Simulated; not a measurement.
# CsPt (built on the sites of a database entry of LiPt): phonons and vibrational spectra, part 2 of 2

Task: relax CsPt (built on the sites of a database entry of LiPt), then find its harmonic phonons.

DFT PBEsol, scalar-relativistic, plane waves, norm-conserving pseudopotentials.

So far: Starting point; Relaxation, k-mesh 12×12×8.

The structure was built from a prototype and need not be the compound's stable phase.

## 3. Relaxation, k-mesh 15×15×8

The relaxation is repeated from its end, on the mesh and smearing that suit the cell and gap now reached.

File input.yaml:

```yaml
crystal:
  lattice:
    - [3.2846229045, 0.0, 0.0]
    - [-1.6423114523, 2.8445668772, 0.0]
    - [0.0, 0.0, 5.4839212854]
  atoms:
    - { symbol: Cs, position: [0.0, 0.0, 0.5] }
    - { symbol: Pt, position: [0.6666666667, 0.3333333333, 0.0] }
kpoints:
  mp_grid: { grid: [15, 15, 8] }
hamiltonian:
  xc: pbesol
  pseudopotentials: { kind: nc }
scf:
  occupations: { method: gaussian, width: 0.1 }
output:
  forces: true
  stress: true
  eigenvalues: true
relax:
  adjacent_minimum: "off"
  f_tol: 0.005
  max_steps: 80
  cell: { stress_tol: 0.05 }
```

On the command line:

```console
$ dft run input.yaml --threads 8 --pin off --max-ram 14336MiB --backend cpu --events-out ev --progress --plain --runs-dir out
```

Numbers of over 12 decimals in the logs are rounded to 6 here.

Log:

```text
[...]
Crystal: 2 atoms, lattice volume = 51.238 Å³
Basis set: ecut = 1142.878222 eV, 4489 PW (Γ), exchange–correlation on 80×80×128 points (8 copies of the dense FFT grid, shifted against one another)
Bands: 18, of which v1, the nominal top of the filled ones, is band 14 counted from 1 (13 counted from 0)
Symmetry: 12 space group operations
[...]
k-point 134: bands = [... 10 lower, 11.0371, 11.2522, 11.5041, 14.2342, 15.0897, 18.6665, 19.0036, 19.4231]
--- Relaxed structure (2 steps of the walk, 2 accepted, 1 SCFs on fresh bases) ---
[...]
cell:  # Å, volume = 51.2832 Å³
    - [3.286467, 2.8883749363222504e-11, 0]
    - [-1.643234, 2.846164, 0]
    - [0, 0, 5.482595]
  atoms:
    - { symbol: Cs, position: [-2.775557561562891e-17, 0, 0.500000] }
    - { symbol: Pt, position: [0.666667, 0.333333, 0] }
[key lines of the parts left out:]
SCF converged after 5 iterations
Free energy (F): -4187.190239 eV
Fermi energy:    12.982541 eV
P = ⅓ Tr σ = 0.0022 GPa (0.022 kbar)
```

Wall time 15 s (8 threads of AMD EPYC 7R43, shared host); peak memory 0.88 GiB.

Little changed from the start: no atom moved by 0.005 Å and no cell edge by 0.1 %.

Numbers from this step:

```
pressure        : 0.002240 GPa
volume per atom : 25.64 Å³
```

In this step the volume went from 25.62 to 25.64 Å³/atom.

## 4. Tight relaxation

Phonons need a cell at rest on their own settings, so the relaxation is repeated with tight tolerances on forces and stress, using the mesh and the filling of the phonon run that follows.

input.yaml, the sections that differ from step 3:

```yaml
crystal:
  lattice:
    - [3.2864672473, 0.0, 0.0]
    - [-1.6432336237, 2.8461641249, 0.0]
    - [0.0, 0.0, 5.4825948041]
  atoms:
    - { symbol: Cs, position: [0.0, 0.0, 0.5] }
    - { symbol: Pt, position: [0.6666666667, 0.3333333333, 0.0] }
scf:
  occupations: { method: methfessel_paxton, width: 0.2 }
relax:
  adjacent_minimum: "off"
  f_tol: 0.001
  max_steps: 60
  cell: { stress_tol: 0.01 }
# kpoints, hamiltonian, output: as in step 3
```

Log:

```text
[...]
Crystal: 2 atoms, lattice volume = 51.283 Å³
Basis set: ecut = 1142.878222 eV, 4489 PW (Γ), exchange–correlation on 80×80×128 points (8 copies of the dense FFT grid, shifted against one another)
Bands: 18, of which v1, the nominal top of the filled ones, is band 14 counted from 1 (13 counted from 0)
Symmetry: 12 space group operations
[...]
k-point 134: bands = [... 10 lower, 11.0368, 11.2518, 11.5036, 14.2339, 15.0895, 18.6666, 19.0034, 19.4232]
--- Relaxed structure (1 steps of the walk, 1 accepted, 1 SCFs on fresh bases) ---
[...]
cell:  # Å, volume = 51.2832 Å³
    - [3.286467, 2.8867410732120093e-11, 0.0]
    - [-1.643234, 2.846164, 0.0]
    - [0.0, 0.0, 5.4825948041]
  atoms:
    - { symbol: Cs, position: [-2.7755575615628914e-17, 0.0, 0.500000] }
    - { symbol: Pt, position: [0.666667, 0.333333, 0.0] }
[key lines of the parts left out:]
SCF converged after 8 iterations
Free energy (F): -4187.188879 eV
Fermi energy:    12.979091 eV
P = ⅓ Tr σ = 0.0016 GPa (0.016 kbar)
```

Run time: 11 s. Hardware: 8 threads; peak memory 0.86 GiB.

Little changed from the start: no atom moved by 0.005 Å and no cell edge by 0.1 %.

Numbers from this step:

```
pressure : 0.001581 GPa
```

The forces vanish by symmetry and the pressure is 0.002 GPa, within the tolerances set. The cell now holds 25.64 Å³/atom.

## 5. Modes at Γ

The zone centre comes first: it holds the modes that light can see, as far as symmetry allows. No field response is asked, since the mesh shows no gap.

Edit input.yaml of step 4 so:

```diff
@@ -16,9 +16,4 @@
 output:
-  forces: true
-  stress: true
   eigenvalues: true
-relax:
-  adjacent_minimum: "off"
-  f_tol: 0.001
-  max_steps: 60
-  cell: { stress_tol: 0.01 }
+phonons:
+  method: dfpt
```

Log:

```text
zone centre: on kpoints.mp_grid the ground state, and the responses unless they are solved on pairs of k-points, stand on 320 of the mesh's 1800 k-points, reduced under 4 symmetry operations, with k and −k counted as one. Each operation leaves every solved displacement unchanged or reverses it
[...]
Crystal: 2 atoms, lattice volume = 51.283 Å³
Basis set: ecut = 1142.878222 eV, 4489 PW (Γ), exchange–correlation on 80×80×128 points (8 copies of the dense FFT grid, shifted against one another)
Bands: 18, of which v1, the nominal top of the filled ones, is band 14 counted from 1 (13 counted from 0)
Symmetry: 12 space group operations
k-points: 320 of 1800 (irreducible under 4 space group operations, time reversal used)
[...]
SCF iter   1: F=—  HF=-4195.482620 eV  |F-HF|=—  |Δ(HF+E_count)|=         —  Δρ=2.58e-1  dr2=9.56e1  ethr=3.10e-3  ⟨swp⟩=9.9  Hψ=43720  notcnv=0
[...]
SCF iter  15: F=-4187.188879 eV  HF=-4187.188879 eV  |F-HF|=0.00e0  |Δ(HF+E_count)|=  4.55e-12  S|Δr|=    0.00e0  Δρ=6.92e-8  dr2=1.82e-12  ethr=1.00e-12  ⟨swp⟩=9.5  Hψ=35742  notcnv=0
SCF 1 converged in 15 iterations: F = -4187.188879 eV  dr2 = 1.82e-12
DFPT response loops at Γ: preconditioner auto → Kerker (q_TF=auto, 2.452 Å⁻¹) (partly filled bands, converged f_vac=0.000); β = 1.00, the filter's whole step (`scf.mixing.beta` (0.50) is not read by the response loops under this deck's `scf.mixing.preconditioner`; to damp them name `kerker` or `kerker_dos`, under which they read `scf.mixing.beta`, and type it under 1.00, their step now; both keys bind the ground state too); Broyden in place of MSR1
SCF converged after 15 iterations
[...]
Free energy (F): -4187.188879 eV
[...]
Internal energy: -4187.185239 eV  (E = F + TS)
E sigma→0 (E₀):  -4187.187969 eV
Entropy (-TS):   -0.003640 eV (-1.820 meV/atom)
Fermi energy:    12.979091 eV
[...]
--- Band table (eV; the first three rows and the last of 320) ---
  k-point 0: bands = [... 10 lower, 11.3265, 11.3265, 12.0567, 12.0567, 15.7446, 18.0666, 18.1800, 18.1800]
  k-point 1: bands = [... 10 lower, 11.3190, 11.3190, 12.0608, 12.0608, 15.7108, 17.5580, 18.2168, 18.2168]
  k-point 2: bands = [... 10 lower, 11.3019, 11.3019, 12.0694, 12.0694, 15.5675, 16.4471, 18.3121, 18.3121]
  k-point 319: bands = [... 10 lower, 10.9995, 11.5080, 11.6695, 13.6058, 16.5341, 16.5533, 18.2399, 18.5431]
--- Phonons (Γ-DFPT): 4 representative perturbations + reference, on 320 of 1800 k-points (Σ response iterations 12) ---
  k mesh reduced under 4 symmetry operations, with k and −k counted as one. Each operation leaves every solved displacement unchanged or reverses it
  ASR residual: 2.349e-4 → 0.000e0 eV/Å²; symmetrization residual: 2.716e-5 eV/Å²
  ASR residual per site (eV/Å²): 8.08e-5 2.35e-4
  Γ frequencies (cm⁻¹): 0.00 0.00 0.00 25.32 25.32 102.66
  non-analytic LO–TO correction: not included (Born effective charges unavailable; polar crystals: no LO–TO splitting at Γ)
```

The job ended after 47 s (8 threads; peak memory 4 GiB; 5.9 min of CPU time).

The column dr2 measures how far the density is from self-consistency, as an energy; F and HF (Harris–Foulkes) agree once it is small.

Numbers from this step:

* sum-rule residual before enforcement: 2.35e-4 eV/Å²
* point group: -6m2
* highest optical mode at the zone centre (no LO-TO term): 102.7 cm⁻¹
* lowest optical zone-centre mode: 25.32 cm⁻¹

Patterns of degenerate modes are one choice out of their space. The modes at Γ (shares of kinetic energy by element, %):

```tsv
mode	frequency (cm⁻¹)	symmetry	Cs %	Pt %
1	0.0	acoustic	41	59
2	0.0	acoustic	41	59
3	0.0	acoustic	41	59
4	25.3	E'	59	41
5	25.3	E'	59	41
6	102.7	A2''	59	41
```

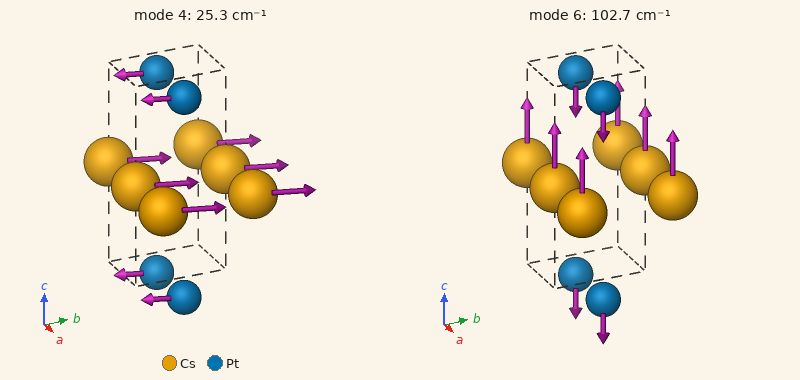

Displacement patterns of modes 4 and 6 at Γ; arrows are exaggerated. 2×1×1 cells are drawn. Some periodic images of atoms are drawn too.

Before it was imposed, the acoustic sum rule was missed by 2.3e-4 eV/Å². Small misses are needed for a sound result but don't prove that mesh and cutoff are converged. The lowest optical mode is real, 25.3 cm⁻¹.

## 6. Response at finite wavevector

Stability and thermal properties need the whole zone. Linear response on a 3×3×2 q mesh gives force constants as far as a supercell of that size would.

input.yaml, the sections that differ from step 5:

```yaml
phonons:
  method: dfpt
  qmesh: [3, 3, 2]
  temperatures: { t_max: 1000, t_step: 50 }
  qpath:
    path:
      - [[0.0, 0.0, 0.0], [0.5, 0.0, 0.0], [0.33333333, 0.33333333, 0.0], [0.0, 0.0, 0.0], [0.0, 0.0, 0.5], [0.5, 0.0, 0.5], [0.33333333, 0.33333333, 0.5], [0.0, 0.0, 0.5]]
      - [[0.5, 0.0, 0.5], [0.5, 0.0, 0.0]]
      - [[0.33333333, 0.33333333, 0.5], [0.33333333, 0.33333333, 0.0]]
    npoints: 10
# crystal, kpoints, hamiltonian, scf, output: as in step 5
```

Log:

```text
[...]
Crystal: 2 atoms, lattice volume = 51.283 Å³
Basis set: ecut = 1142.878222 eV, 4489 PW (Γ), exchange–correlation on 80×80×128 points (8 copies of the dense FFT grid, shifted against one another)
Bands: 18, of which v1, the nominal top of the filled ones, is band 14 counted from 1 (13 counted from 0)
Symmetry: 12 space group operations
k-points: 135 of 1800 (time reversal used)
[...]
SCF iter   1: F=—  HF=-4195.482574 eV  |F-HF|=—  |Δ(HF+E_count)|=         —  Δρ=2.58e-1  dr2=9.56e1  ethr=3.10e-3  ⟨swp⟩=9.8  Hψ=18378  notcnv=0
[...]
SCF iter  15: F=-4187.188879 eV  HF=-4187.188879 eV  |F-HF|=1.82e-12  |Δ(HF+E_count)|=  2.73e-12  S|Δr|=    0.00e0  Δρ=8.85e-8  dr2=2.30e-12  ethr=1.00e-12  ⟨swp⟩=9.6  Hψ=15051  notcnv=0
SCF 1 converged in 15 iterations: F = -4187.188879 eV  dr2 = 2.30e-12
phonons: the bands overlap, so this run is a metal and interpolates without the dipole-dipole term. If the crystal is really an insulator or semiconductor, its LO-TO splitting is missing
NSCF: frozen V_eff on 135 k-points
WARN: eigensolver did not converge (k=26): 1 band(s) unlocked after 2 eigensolves, warm-restarted (20 sweeps on the last) at ethr=1.08e-12 eV (storage-precision floor; scheduled 1.00e-12 eV) (lowest unlocked band 17, counted from 0; max residual 2.58e-5 eV among the unlocked bands, 2.58e-5 eV over every band; other slots of this pass that fall short are told together in one closing line; warning suppressed until the next SCF loop or pass starts)
WARN: eigensolver did not converge in 2 slots of this pass, the one above among them; of largest residual over every band (k=55): 1 band(s) unlocked (lowest unlocked band 17, counted from 0; max residual 2.56e-4 eV among the unlocked bands, 2.56e-4 eV over every band); of lowest unlocked band (k=26): band 17
[...]
DFPT response loops at q = (0, 0, 0) (fractional): preconditioner auto → Kerker (q_TF=auto, 2.452 Å⁻¹) (partly filled bands, converged f_vac=0.000); β = 1.00, the filter's whole step (`scf.mixing.beta` (0.50) is not read by the response loops under this deck's `scf.mixing.preconditioner`; to damp them name `kerker` or `kerker_dos`, under which they read `scf.mixing.beta`, and type it under 1.00, their step now; both keys bind the ground state too); Broyden in place of MSR1
[...]
SCF converged after 15 iterations
[...]
Free energy (F): -4187.188879 eV
[...]
Internal energy: -4187.185239 eV  (E = F + TS)
E sigma→0 (E₀):  -4187.187969 eV
Entropy (-TS):   -0.003640 eV (-1.820 meV/atom)
Fermi energy:    12.979091 eV
[...]
--- Band table (eV; the first three rows and the last of 135) ---
  k-point 0: bands = [... 10 lower, 11.3265, 11.3265, 12.0567, 12.0567, 15.7446, 18.0666, 18.1800, 18.1800]
  k-point 1: bands = [... 10 lower, 11.3190, 11.3190, 12.0608, 12.0608, 15.7108, 17.5580, 18.2168, 18.2168]
  k-point 2: bands = [... 10 lower, 11.3019, 11.3019, 12.0694, 12.0694, 15.5675, 16.4471, 18.3121, 18.3121]
  k-point 134: bands = [... 10 lower, 11.0368, 11.2518, 11.5036, 14.2339, 15.0895, 18.6666, 19.0034, 19.4232]
--- Phonons (Γ-DFPT): 4 representative perturbations + reference (Σ response iterations 8) ---
  ASR residual: 3.525e-4 → 0.000e0 eV/Å²; symmetrization residual: 8.669e-6 eV/Å²
  ASR residual per site (eV/Å²): 8.40e-5 3.53e-4
  Γ frequencies (cm⁻¹): 0.00 0.00 0.00 25.32 25.32 102.66
--- Phonons (arbitrary-q DFPT): 6 irreducible q on the 3×3×2 mesh ---
  q = [0.0000, 0.0000, 0.0000] (star 1, of the zone-centre solve; hermiticity 5.66e-6, symmetrization 3.35e-11): -0.00 -0.00 0.00 25.32 25.32 102.66
  q = [0.0000, 0.0000, -0.5000] (star 1, 4 solved perturbations in 910 linear systems a pass and spin channel, the states on 320 of 1800 k-point pairs; hermiticity 2.23e-8, symmetrization 1.12e-8, the responses' own estimated error 5.0e-4 eV/Å²): 15.97 15.97 22.23 22.23 81.57 93.15
  q = [0.0000, 0.3333, 0.0000] (star 6, 6 solved perturbations on 600 of 1800 k-point pairs; hermiticity 2.87e-6, symmetrization 4.83e-10, the responses' own estimated error 5.1e-4 eV/Å²): -65.50 -36.06 12.63 81.96 91.61 156.60
[...]
sum rule: each row above includes the acoustic sum rule's correction from the zone centre's row sums; it moved no ω² by more than (0.70 cm⁻¹)²
  mesh force constants: q→R imaginary residual 2.09e-16; ASR residual 3.525e-4 → 0.000e0 eV/Å²; symmetrization residual 6.217e-15 eV/Å²
  interpolated dispersion: 93 rows × 6 modes
  density of states and harmonic sums: on the 24×24×12 q-mesh, interpolated from the force constants of a 3×3×2 supercell (no non-analytic term)
  largest difference from the sums on the solved wave vectors: F 1.70e-2 eV, S 2.04e-5 and C_V 1.88e-6 eV/K
  zero-point energy: 0.022479 eV/cell   skipped modes (ω ≤ 0): 858, of them read as no rigid motion or as one in doubt: 855 (2.033e0 modes/cell left out, lowest -85.02 cm⁻¹)   left out of the sums: 3.39e-1 of the cell's modes: C_V's classical limit lies that fraction below 3 k_B per atom; for a crystal, a wire or a layer, F and S can be off by more, and a phonons.interpolated_qmesh denser along its periods is the remedy for the sampling
```

Wall time 5 min (8 threads); peak memory 4.4 GiB; 38 min of CPU time.

Numbers from this step:

```yaml
sum_rule_residual_before_enforcement: 3.53e-4 eV/Å²
lowest_frequency_on_the_path: -85.02 cm⁻¹
highest_frequency_on_the_path_or_at_a_solved_wavevector: 180.3 cm⁻¹
lowest_mode_on_the_q_mesh_acoustic_modes_at_gamma_apart: -81.3 cm⁻¹
```

Frequencies (cm⁻¹) solved at each irreducible wavevector; negative means imaginary. Frequencies by wavevector, by row:

```tsv
q in reciprocal lattice units	star	mode 1	mode 2	mode 3	mode 4	mode 5	mode 6
0 0 0	1	0	0	0	25.3	25.3	102.7
0 0 -0.5	1	16	16	22.2	22.2	81.6	93.2
0 0.3333 0	6	-65.5	-36.1	12.6	82	91.6	156.6
0 0.3333 -0.5	6	-72.4	-35	61.9	80.9	83.7	156.2
0.3333 0.3333 0	2	-71.2	-67.9	-23	88.7	149.5	154
0.3333 0.3333 -0.5	2	-81.3	-69.1	43.4	86.7	149.6	154
```

Interpolated from a 3×3×2 q mesh. The phonon branches at the labelled points (cm⁻¹):

```tsv
point	branch 1	branch 2	branch 3	branch 4	branch 5	branch 6
Γ	0	0	0	25	25	103
M	-77	-44	-14	90	93	180
K	-71	-68	-23	89	150	154
Γ	0	0	0	25	25	103
A	16	16	22	22	82	93
L	-85	-43	47	86	92	180
H	-81	-69	43	87	150	154
A	16	16	22	22	82	93
jump to L	-85	-43	47	86	92	180
M	-77	-44	-14	90	93	180
jump to H	-81	-69	43	87	150	154
K	-71	-68	-23	89	150	154
```

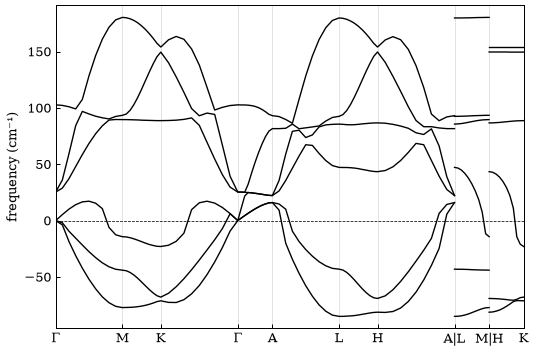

Phonon branches along the path.

Tetrahedra on a 24×24×12 mesh, mean over bins of 5 cm-1. Interpolated from a 3×3×2 q mesh. Phonon density of states against wavenumber; read off at these points:

```tsv
wavenumber (cm⁻¹)	phonon density of states (1/cm⁻¹/cell)
-88	3.0e-5
-78	0.0475
-72	0.0344
-58	0.0264
-42	0.0396
-38	0.0258
-22	0.0137
-8	0.00815
8	0.00772
22	0.0146
38	0.0217
48	0.0290
58	0.0185
72	0.0167
88	0.126
102	0.0229
118	0.0129
132	0.0111
152	0.00992
162	0.0316
168	0.0259
182	9.0e-5
```

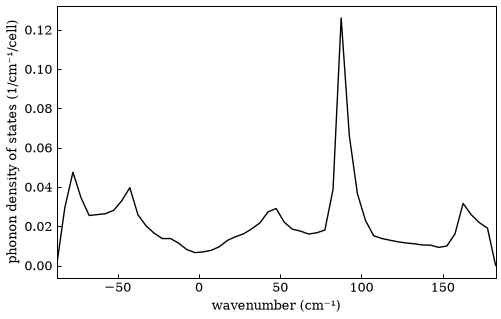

Phonon density of states against wavenumber.

The partial phonon density of states has structure finer than the step of the table below, so its rows give means over 20 cm⁻¹, whole bins alone (the curve runs from -94.8 to 195 cm⁻¹). Peaks (cm⁻¹: height): Cs 45.6: 0.0242, 56.5: 0.0211, 67.5: 0.0182, 78.4: 0.0237, 93.0: 0.0347, 102.1: 0.0281, 164.1: 0.0317; Pt -76.6: 0.0427, -43.7: 0.0384, 87.5: 0.0863.

Phonopy on the run's constants, 19x19x11 mesh, Gaussian sigma 2.1 cm-1. Interpolated from a 3×3×2 q mesh. The partial phonon density of states by wavenumber; means over each step; values in 1/cm⁻¹/cell:

```tsv
wavenumber (cm⁻¹)	Cs	Pt
-80	0.00245	0.0253
-60	0.00114	0.0256
-40	6.1e-4	0.0288
-20	0.00279	0.0116
0	0.00303	0.00361
20	0.00970	0.00403
40	0.0186	0.00466
60	0.0160	0.00352
80	0.0182	0.0284
100	0.0237	0.0140
120	0.0125	2.6e-4
140	0.0104	8.3e-5
160	0.0204	1.1e-4
180	0.0105	4.4e-5
```

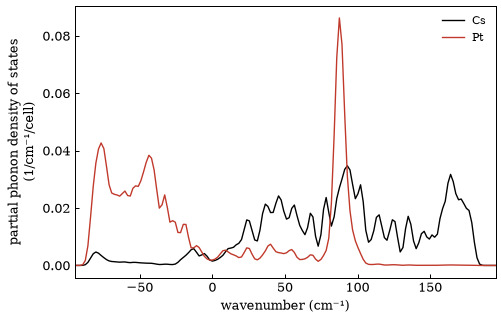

Partial phonon density of states, plotted against wavenumber.

Second derivatives of the energy by pair, one row for each kind of neighbour of each atom listed. Each entry sums the pair over the periodic images of the supercell that the q mesh stands for, and in a polar crystal it holds the long-range dipole part too. Force constants by pair, by row:

```tsv
atom	neighbour	distance (Å)	third of the trace (eV/Å²)	along the pair's line (eV/Å²)
Cs1	itself	0	5.414	–
Cs1	Cs	3.286	-0.6732	-2.67
Cs1	Pt	3.334	-0.2231	-0.8067
Cs1	Pt	4.681	0.0118	0.067
Cs1	Cs	5.483	-0.0728	-0.2722
Cs1	Cs	5.692	-0.0075	-0.0082
Cs1	Pt	5.72	0.0204	0.04
Cs1	Cs	6.392	-0.0216	-0.0415
Pt2	itself	0	0.3076	–
Pt2	Pt	3.286	0.2018	0.772
Pt2	Cs	3.334	-0.2231	-0.8067
Pt2	Cs	4.681	0.0118	0.067
Pt2	Pt	5.483	-0.0589	-0.2083
Pt2	Pt	5.692	-0.0446	-0.0863
Pt2	Cs	5.72	0.0204	0.04
Pt2	Pt	6.392	-0.0292	-0.0653
```

Symmetry leaves 6 wavevectors to solve. The lowest mode among them, the acoustic zeros apart, lies at q = (0.333, 0.333, -0.5) and is imaginary, 81.3i cm⁻¹, so the energy falls along it. Between them the interpolated path dips to 85i cm⁻¹.

## 7. Summary of results

```yaml
space_group_after_relaxation_within_0p01_a: P-6m2
volume_per_atom: 25.6 Å³
electronic_character: no gap on this mesh
highest_optical_mode_at_the_zone_centre_no_lo_to_term: 103 cm⁻¹
lowest_optical_zone_centre_mode: 25.3 cm⁻¹
lowest_mode_on_the_q_mesh_acoustic_modes_at_gamma_apart: -81.3 cm⁻¹
highest_frequency_on_the_path_or_at_a_solved_wavevector: 180 cm⁻¹
imaginary_modes_on_the_3x3x2_q_mesh: yes
```

Modes are clearly imaginary (beyond 10i cm⁻¹) at 4 of the 6 irreducible wavevectors, most at q = (0.333, 0.333, -0.5) (81.3i cm⁻¹), so this structure is not a minimum of the energy. The optical modes at Γ span 25 to 103 cm⁻¹. With no gap, or one that is small against the smearing, the frequencies hang on the k mesh and the smearing, most of all near Kohn anomalies. The phonon runs are without spin polarisation, although the cell has an odd electron count. Spin-orbit coupling is left out, which can matter for the heavy elements here. A phonon run warned that its eigensolver left some bands unconverged in a pass. The starting cell was built on a prototype and not taken from a measurement, so the phase need not exist. These are harmonic frequencies at zero temperature: anharmonic shifts, linewidths and thermal expansion are left out.

[Logs are printed without paths, hosts, clocks, repeated set-up lines and the standing remarks that a program may print on its own settings, such as how far it seeks lower states.]

[Hosts, paths, dates, database ids (printed as entryN), source tags and the programs' standing remarks are cut or masked in the printed files.]
